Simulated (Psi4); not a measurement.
**Run report: CHBrO, polarizability calculation**

- system: CHBrO (formyl bromide), SMILES O=CBr
- method: B3LYP/def2-SV(P), RKS (Psi4 1.11)

The geometry comes from this level: GFN2-xTB.

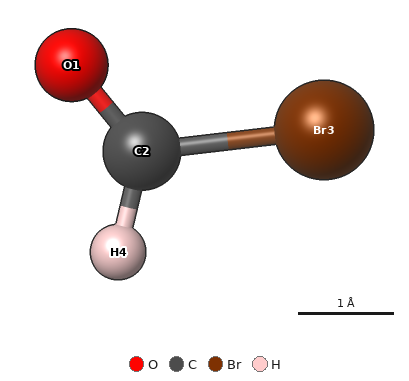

Figure 1. The structure as given in the input (ball-and-stick view, seen on its broad side; atoms are numbered from 1 in the order of the input).

## Input file (run.py)
```python
import psi4

psi4.set_memory(1600000000)
psi4.set_num_threads(1)
psi4.set_output_file('chbro.out', False)

m = psi4.geometry("""
O     -0.488950     1.221350     0.123860
C     -0.180150     0.109210    -0.097060
Br     1.335300    -0.733850     0.749950
H     -0.666200    -0.596700    -0.776740
symmetry c1
""")

psi4.set_options({
    'basis': 'def2-SV(P)',
    'puream': True,
    'scf_type': 'pk',
    'dft_radial_points': 99,
    'dft_spherical_points': 590,
})

e, wfn = psi4.properties("b3lyp", properties=['dipole_polarizabilities'], molecule=m, return_wfn=True)
print(f'b3lyp energy: {e:.10f} Eh')
for k, v in sorted(psi4.core.scalar_variables().items()):
    print(f'{k:45s} {v:18.10f}')
```

Run as:
```bash
python run.py
```

## The program's output
```
Psi4 1.11 release

   => Loading Basis Set <=

    Name: DEF2-SV(P)
    Role: ORBITAL
    Keyword: BASIS

         ---------------------------------------------------------
                                   SCF
                              RKS Reference
                        1 Threads,   1525 MiB Core
         ---------------------------------------------------------

  ==> Geometry <==

    Molecular point group: c1
    Full point group: C1

    Geometry (in Angstrom), charge = 0, multiplicity = 1:

       Center              X                  Y                   Z               Mass
    ------------   -----------------  -----------------  -----------------  -----------------
         O           -1.366681505928     1.570398427176    -0.424859498548    15.994914619570
         C           -1.057881505928     0.458258427176    -0.645779498548    12.000000000000
         BR           0.457568494072    -0.384801572824     0.201230501452    78.918337600000
         H           -1.543931505928    -0.247651572824    -1.325459498548     1.007825032230

  Running in c1 symmetry.

  Rotational constants: A =      2.46131  B =      0.13823  C =      0.13088 [cm^-1]
  Rotational constants: A =  73788.28874  B =   4144.06486  C =   3923.70358 [MHz]
  Nuclear repulsion =  145.472845643742403

  Charge       = 0
  Multiplicity = 1
  Electrons    = 50
  Nalpha       = 25
  Nbeta        = 25

  ==> Algorithm <==

  SCF Algorithm Type is PK.
  DIIS enabled.
  MOM disabled.
  Fractional occupation disabled.
  Guess Type is SAD.
  Energy threshold   = 1.00e-06
  Density threshold  = 1.00e-06
  Integral threshold = 1.00e-12

  ==> Primary Basis <==

  Basis Set: DEF2-SV(P)
    Blend: DEF2-SV(P)
    Number of shells: 26
    Number of basis functions: 62
    Number of Cartesian functions: 67
    Spherical Harmonics?: true
    Max angular momentum: 2

  ==> DFT Potential <==

   => LibXC <=

    Version 7.1.2

   => Composite Functional: B3LYP <=

    B3LYP Hyb-GGA Exchange-Correlation Functional

    Deriv               =              1
    GGA                 =           TRUE
    Meta                =          FALSE

    Exchange Hybrid     =           TRUE
    MP2 Hybrid          =          FALSE

   => Exchange Functionals <=

    0.0800   Slater exchange
    0.7200         Becke 88

   => Exact (HF) Exchange <=

    0.2000               HF

   => Correlation Functionals <=

    0.1900   Vosko, Wilk & Nusair (VWN5_RPA)
    0.8100   Lee, Yang & Parr

   => LibXC Density Thresholds  <==

    XC_HYB_GGA_XC_B3LYP:  1.00E-15

   => Molecular Quadrature <=

    Radial Scheme          =       TREUTLER
    Pruning Scheme         =           NONE
    Nuclear Scheme         =       TREUTLER

    Blocking Scheme        =         OCTREE
    BS radius alpha        =              1
    Pruning alpha          =              1
    Radial Points          =             99
    Spherical Points       =            590
    Total Points           =         218177
    Total Blocks           =           1645
    Max Points             =            256
    Max Functions          =             61
    Weights Tolerance      =       1.00E-15

  ==> Integral Setup <==

  Using in-core PK algorithm.
   Calculation information:
      Number of atoms:                   4
      Number of AO shells:              26
      Number of primitives:             58
      Number of atomic orbitals:        67
      Number of basis functions:        62

      Integral cutoff                 1.00e-12
      Number of threads:                 1

  Performing in-core PK
  Using 3816162 doubles for integral storage.
  We computed 55860 shell quartets total.
  Whereas there are 61776 unique shell quartets.

  ==> DiskJK: Disk-Based J/K Matrices <==

    J tasked:                  Yes
    K tasked:                  Yes
    wK tasked:                  No
    Memory [MiB]:              844
    Schwarz Cutoff:          1E-12

  Cached 100.0% of DFT collocation blocks in 0.293 [GiB].

  Minimum eigenvalue in the overlap matrix is 1.3262788148E-02.
  Reciprocal condition number of the overlap matrix is 3.3264856037E-03.
    Using symmetric orthogonalization.

  ==> Pre-Iterations <==

  SCF Guess: Superposition of Atomic Densities via on-the-fly atomic UHF (no occupation information).

   -------------------------
    Irrep   Nso     Nmo
   -------------------------
     A         62      62
   -------------------------
    Total      62      62
   -------------------------

  ==> Iterations <==

                        Total Energy        Delta E     RMS |[F,P]|

   @RKS iter SAD: -2685.97565891432259   -2.68598e+03   0.00000e+00
   @RKS iter   1: -2687.35404922764474   -1.37839e+00   2.25967e-02 DIIS/ADIIS
   @RKS iter   2: -2687.20784395712144    1.46205e-01   2.36152e-02 DIIS/ADIIS
   @RKS iter   3: -2687.62211416930086   -4.14270e-01   7.43078e-03 DIIS/ADIIS
   @RKS iter   4: -2687.70063399541505   -7.85198e-02   1.16406e-03 DIIS/ADIIS
   @RKS iter   5: -2687.70222914160422   -1.59515e-03   4.07224e-04 DIIS/ADIIS
   @RKS iter   6: -2687.70259340983284   -3.64268e-04   8.27247e-05 DIIS
   @RKS iter   7: -2687.70260760970041   -1.41999e-05   1.72283e-05 DIIS
   @RKS iter   8: -2687.70260812268816   -5.12988e-07   1.41011e-06 DIIS
   @RKS iter   9: -2687.70260812724609   -4.55793e-09   4.01734e-07 DIIS
  Energy and wave function converged.

  ==> Post-Iterations <==

   Electrons on quadrature grid:
      Ntotal   =   50.0000000000 ; deviation = 1.965e-11

    Orbital Energies [Eh]
    ---------------------

    Doubly Occupied:

       1A   -482.801268     2A    -62.484048     3A    -56.315839
       4A    -56.313141     5A    -56.312537     6A    -19.187770
       7A    -10.337154     8A     -8.702897     9A     -6.535136
      10A     -6.524989    11A     -6.523036    12A     -2.649808
      13A     -2.647240    14A     -2.645719    15A     -2.637711
      16A     -2.637646    17A     -1.102355    18A     -0.809364
      19A     -0.625867    20A     -0.508445    21A     -0.476032
      22A     -0.453349    23A     -0.310897    24A     -0.308962
      25A     -0.302403

    Virtual:

      26A     -0.059507    27A     -0.006322    28A      0.099183
      29A      0.182441    30A      0.309955    31A      0.421395
      32A      0.424675    33A      0.511709    34A      0.519479
      35A      0.528832    36A      0.535640    37A      0.567997
      38A      0.578311    39A      0.623729    40A      0.646166
      41A      0.669087    42A      0.779364    43A      0.899898
      44A      0.929935    45A      0.985899    46A      1.090864
      47A      1.334321    48A      1.590686    49A      1.643534
      50A      1.881958    51A      1.909086    52A      2.264726
      53A      2.624165    54A      2.641042    55A      3.113854
      56A      3.159081    57A      3.394659    58A      3.396848
      59A      3.459295    60A      3.522435    61A      3.563422
      62A      3.700127

    Final Occupation by Irrep:
              A
    DOCC [    25 ]
    NA   [    25 ]
    NB   [    25 ]

  @RKS Final Energy: -2687.70260812724609

   => Energetics <=

    Nuclear Repulsion Energy =            145.4728456437424029
    One-Electron Energy =               -4026.1966855095934079
    Two-Electron Energy =                1278.0668561696247707
    DFT Exchange-Correlation Energy =     -85.0456244310197462
    Empirical Dispersion Energy =           0.0000000000000000
    VV10 Nonlocal Energy =                  0.0000000000000000
    Total Energy =                      -2687.7026081272460942

Computation Completed

Properties will be evaluated at   0.000000,   0.000000,   0.000000 [a0]

Properties computed using the B3LYP density matrix

 Multipole Moments:

 ------------------------------------------------------------------------------------
     Multipole            Electronic (a.u.)      Nuclear  (a.u.)        Total (a.u.)
 ------------------------------------------------------------------------------------

 L = 1.  Multiply by 2.5417464519 to convert [e a0] to [Debye]
 Dipole X            :          5.1071897           -5.3097058           -0.2025161
 Dipole Y            :         -3.5460503            3.0179519           -0.5280984
 Dipole Z            :          2.5591002           -2.9403098           -0.3812096
 Magnitude           :                                                    0.6820715

 ------------------------------------------------------------------------------------

         ---------------------------------------------------------
                       CPSCF Linear Response Solver
         ---------------------------------------------------------

   ==> Requested Responses <==

    Dipole polarizabilities

   ==> Coupled-Perturbed RKS Solver <==

    Maxiter             =         100
    Convergence         =   1.000E-06
    Number of equations =           3
   -----------------------------------------------------
     Iter   Residual RMS      Max RMS  Remain  Time [s]
   -----------------------------------------------------
    Guess      3.024e+00    3.331e+00       3         1
        1      1.238e+00    1.481e+00       3         1
        2      3.757e-01    4.621e-01       3         2
        3      1.171e-01    1.762e-01       3         3
        4      2.218e-02    2.805e-02       3         4
        5      5.445e-03    6.468e-03       3         5
        6      1.092e-03    1.274e-03       3         5
        7      2.518e-04    2.720e-04       3         6
        8      5.163e-05    6.407e-05       3         7
        9      1.075e-05    1.317e-05       3         8
       10      2.319e-06    3.047e-06       3         9
       11      4.400e-07    5.291e-07       0         9
   -----------------------------------------------------

    Solver has converged.

   ==> Response Properties <==

    => Dipole polarizabilities <=

              X          Y          Z
    ----- ---------- ---------- ----------
      X     32.37819   -9.73545    8.50314
      Y     -9.73545   29.36920   -2.31925
      Z      8.50315   -2.31925   22.25105

	total time  =         13 seconds =       0.22 minutes
```

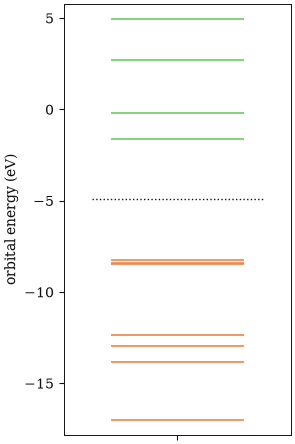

Figure 2. Orbital energies near the frontier; the dotted line parts filled from empty levels, and levels within 0.02 eV of each other stand side by side. Highest filled −8.23 eV, lowest empty −1.62 eV, 6.61 eV apart.

## Summary

```csv
quantity,value
outcome,converged
total energy,−2687.702608 hartree
basis functions,62
HOMO,−8.23 eV
LUMO,−1.62 eV
dipole moment,1.73 D
hardware,"1 thread of Intel Xeon (Sapphire Rapids), 16 GiB of memory available, shared host"
wall time,15 s
peak memory,0.55 GiB
```
